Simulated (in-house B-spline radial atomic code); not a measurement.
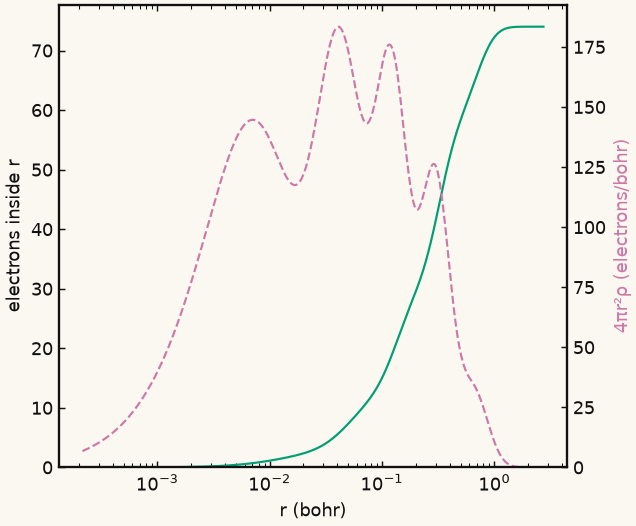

Np¹⁹⁺ (Z = 93, 74 electrons) in the configuration [Xe] 4f14 5d6 (high spin). All numbers are computed, not measured: scalar-relativistic (spin-free one-electron X2C) PBEsol, spin-polarised, spherical fractional occupations, Fermi nucleus, basis-set limit (an in-house B-spline radial code). Radial functions and radii carry no picture-change correction.

```
Z = 93
electrons = 74.0
configuration = [Xe] 4f14 5d6
hamiltonian = x2c
method = pbesol
spin_polarised = True
nucleus = fermi
rms_radius = 5.743554869145866
mass_number = 237
atomic_mass = 237.04817164
speed_of_light = 137.035999084
```

Launched within a batch that task.json describes:
```bash
python run_scf.py task.json out
```

The plot shows the number of electrons inside radius r (solid) and the radial density 4πr²ρ (dashed).

### Describe it and give its main numbers.

The count levels off at 74 electrons. Half of them lie within 0.265 bohr, 90 % within 0.723 bohr and 99 % within 1.14 bohr. The radial density has minima at 0.017, 0.073 and 0.21 bohr, where the count stands at 2.0, 10.9 and 30.1; these part the shells that the density resolves.

Cost: the calculation behind this took 0.53 s of wall time on one thread (processor not recorded).
